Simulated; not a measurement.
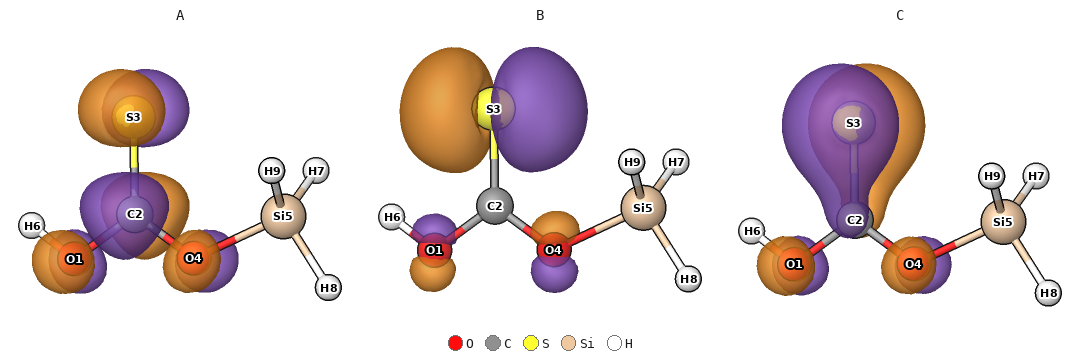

CH4O2SSi. Three frontier orbitals at ±0.15 Å⁻³ᐟ² (orange and purple are the two phases), in no order.

These are results of an electronic-structure code, RKS PBE-D4/6-31G, not measurements.

Input

```
crystal:
  periodic: [false, false, false]
  atoms:
    - { symbol: O, position_ang: [-1.8671, 1.2591, 0.338] }
    - { symbol: C, position_ang: [-0.7312, 0.7028, 0.5128] }
    - { symbol: S, position_ang: [0.0536, 1.0026, 1.9019] }
    - { symbol: O, position_ang: [-0.3252, -0.0574, -0.5369] }
    - { symbol: Si, position_ang: [0.9463, -1.0029, -0.792] }
    - { symbol: H, position_ang: [-2.106, 1.8645, 1.1051] }
    - { symbol: H, position_ang: [2.1869, -0.1434, -0.766] }
    - { symbol: H, position_ang: [0.8853, -1.6513, -2.0998] }
    - { symbol: H, position_ang: [1.0459, -2.0203, 0.3198] }
basis:
  gaussian: { orbitals: "6-31G" }
hamiltonian:
  xc: pbe
  dispersion: d4
relax:
  f_tol: 0.015
  max_steps: 40
output:
  orbitals: {}
```

Launched as:

```sh
dft run input.yaml --threads 1 --pin off --max-ram 2048MiB --backend cpu --events-out ev --progress --plain --runs-dir out
```

The fields are those of the relaxed geometry.

Question: Which picture is the HOMO−1, the HOMO and the LUMO?

Answer: C is the HOMO−1 (−6.17 eV). Its weight (Hirshfeld) is mainly on S3 (about 70 %), C2 (about 10 %), O1 (about 10 %) and O4 (about 10 %); largely a lone pair of S3. B is the HOMO (−5.68 eV). Its weight (Hirshfeld) is mainly on S3 (about 80 %); largely a lone pair of S3. A is the LUMO (−1.97 eV). By Hirshfeld shares it lies mainly on C2 (about 40 %), S3 (about 25 %), O1 (about 15 %) and O4 (about 15 %); π-antibonding (π*) across C2–S3.

Question: What is the HOMO–LUMO gap?

Answer: 3.71 eV between the orbital energies.

Cost: the PBE-D4/6-31G relaxation behind this (9 atoms in its input) took 36 s (wall time) on one thread of Arm Neoverse V1, with a peak memory of 0.16 GiB. The host was shared, so the time is rough. The program was a development build.
